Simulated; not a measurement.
# Mg3Rh: candidate structures, part 2 of 4

Aim: relax 2 candidate structures of Mg3Rh by the same steps and rank them by energy.

DFT PBE, scalar-relativistic, plane waves, PAW.

## (5) Changing settings: mp_grid.grid [15, 15, 15], n_extra_bands 16

File input.yaml:

```yaml
crystal:
  lattice:
    - [4.1399985769, 0.0, 0.0]
    - [0.0, 4.1399985769, 0.0]
    - [0.0, 0.0, 4.1399985769]
  atoms:
    - { symbol: Mg, position: [0.0, 0.5, 0.5] }
    - { symbol: Mg, position: [0.5, 0.0, 0.5] }
    - { symbol: Mg, position: [0.5, 0.5, 0.0] }
    - { symbol: Rh, position: [0.0, 0.0, 0.0] }
basis:
  ecutwfc: 420
kpoints:
  mp_grid: { grid: [15, 15, 15] }
hamiltonian:
  xc: pbe
scf:
  occupations: { method: gaussian, width: 0.1 }
  n_extra_bands: 16
output:
  forces: true
  eigenvalues: true
  stress: true
```

On the command line:

```sh
dft run input.yaml --threads 1 --pin off --max-ram 2560MiB --backend cpu --events-out ev --progress --plain --runs-dir out
```

Standard output (excerpt; [...] marks lines left out):

```text
Warning: RAYON_NUM_THREADS=1 ignored (pool sized by the plan → 1); use --threads N
scf.n_extra_bands = 16 over 24 filled bands (N_el = 47.0): the run solves 40 bands
[...]
Pseudopotentials: kind: paw
Pseudopotential: Mg, paw, valence charge 10, recommended cutoff 420 eV (normal), Mg.paw
Pseudopotential: Rh, paw, valence charge 17, recommended cutoff 420 eV (normal), Rh.paw
Functional definition: PBE
[...]
Crystal: 4 atoms, lattice volume = 70.958 Å³
[...]
--- Forces (eV/Å), atoms counted from 1 ---
  atom   1  Mg     0.00000000     0.00000000     0.00000000
  atom   2  Mg     0.00000000    -0.00000000    -0.00000000
  atom   3  Mg     0.00000000     0.00000000    -0.00000000
  atom   4  Rh     0.00000000    -0.00000000     0.00000000
[...]
--- Stress (GPa, compression-positive) ---
        0.050645       0.000000       0.000000
        0.000000       0.050645       0.000000
        0.000000       0.000000       0.050645
  P = ⅓ Tr σ = 0.0506 GPa (0.506 kbar)
--- Band table (eV; the first three rows and the last of 120) ---
[...]
```

Wall time 8.6 s (1 thread of AMD EPYC 7B13 (Zen 3), shared host); peak memory 0.56 GiB.

| run | ending | energy change | pressure (GPa) | gap (eV) | force (eV/Å) | cycles | time |
| --- | --- | --- | --- | --- | --- | --- | --- |
| step 4 | converged | 0 | 0.0 | 0.00 | 0.00 | - | 18 s |
| variant | converged | +0.8 meV/atom | 0.1 | 0.00 | 0.00 | 6 | 8.6 s |

Changing the k-point mesh and band count moves the energy by +0.8 meV/atom. The energy is not variational in the mesh, so the sign tells nothing.

## (6) Candidate B: A15 type (Pm-3n, No. 223)

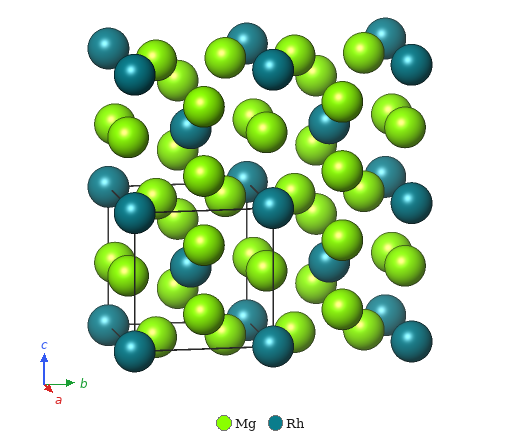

The start of candidate B, seen slightly off an axis (magnesium green, rhodium blue); 1×2×2 cells, with atoms on the faces drawn twice.

```xyz
8
Lattice="5.2243 0.0000 0.0000 0.0000 5.2243 0.0000 0.0000 0.0000 5.2243" Properties=species:S:1:pos:R:3 pbc="T T T"
Mg    0.0000    2.6121    1.3061
Mg    0.0000    2.6121    3.9182
Mg    1.3061    0.0000    2.6121
Mg    3.9182    0.0000    2.6121
Mg    2.6121    3.9182    0.0000
Mg    2.6121    1.3061    0.0000
Rh    0.0000    0.0000    0.0000
Rh    2.6121    2.6121    2.6121
```

## (7) Probe: one point at the start (candidate B)

File input.yaml:

```yaml
crystal:
  lattice:
    - [5.2242706592, 0.0, 0.0]
    - [0.0, 5.2242706592, 0.0]
    - [0.0, 0.0, 5.2242706592]
  atoms:
    - { symbol: Mg, position: [0.0, 0.5, 0.25] }
    - { symbol: Mg, position: [0.0, 0.5, 0.75] }
    - { symbol: Mg, position: [0.25, 0.0, 0.5] }
    - { symbol: Mg, position: [0.75, 0.0, 0.5] }
    - { symbol: Mg, position: [0.5, 0.75, 0.0] }
    - { symbol: Mg, position: [0.5, 0.25, 0.0] }
    - { symbol: Rh, position: [0.0, 0.0, 0.0] }
    - { symbol: Rh, position: [0.5, 0.5, 0.5] }
basis:
  ecutwfc: 420
kpoints:
  mp_grid: { grid: [4, 4, 4] }
hamiltonian:
  xc: pbe
scf:
  occupations: { method: gaussian, width: 0.1 }
  lower_state_search: "off"
output:
  forces: true
  stress: true
  eigenvalues: true
```

On the command line:

```sh
dft run input.yaml --threads 1 --pin off --max-ram 2560MiB --backend cpu --events-out ev --progress --plain --runs-dir out
```

Standard output (excerpt; [...] marks lines left out):

```text
[...]
SCF converged after 6 iterations
Free energy (F): -24350.255288 eV
[...]
E sigma→0 (E₀):  -24350.249394 eV
Entropy (-TS):   -0.011789 eV (-1.474 meV/atom)
Fermi energy:    9.651120 eV
[...]
--- Forces (eV/Å), atoms counted from 1 ---
  atom   1  Mg     0.00000000     0.00000000     0.00000000
  atom   2  Mg     0.00000000    -0.00000000     0.00000000
  atom   3  Mg    -0.00000000    -0.00000000     0.00000000
[...]
  atom   5  Mg     0.00000000    -0.00000000     0.00000000
  atom   6  Mg    -0.00000000     0.00000000    -0.00000000
  atom   7  Rh     0.00000000     0.00000000     0.00000000
  atom   8  Rh     0.00000000    -0.00000000     0.00000000
[...]
--- Stress (GPa, compression-positive) ---
        0.397821       0.000000       0.000000
        0.000000       0.397821       0.000000
        0.000000       0.000000       0.397821
  P = ⅓ Tr σ = 0.3978 GPa (3.978 kbar)
--- Band table (eV; the first three rows and the last of 10) ---
[...]
```

Run time: 2.9 s. Hardware: 1 thread of AMD EPYC 7B13 (Zen 3), shared host; peak memory 0.45 GiB.

From the probe: pressure 0.4 GPa, largest force 0.00 eV/Å, gap on this mesh none (metal). The gap decides the next run's mesh: 8×8×8 points.

[end of part 2 of 4]
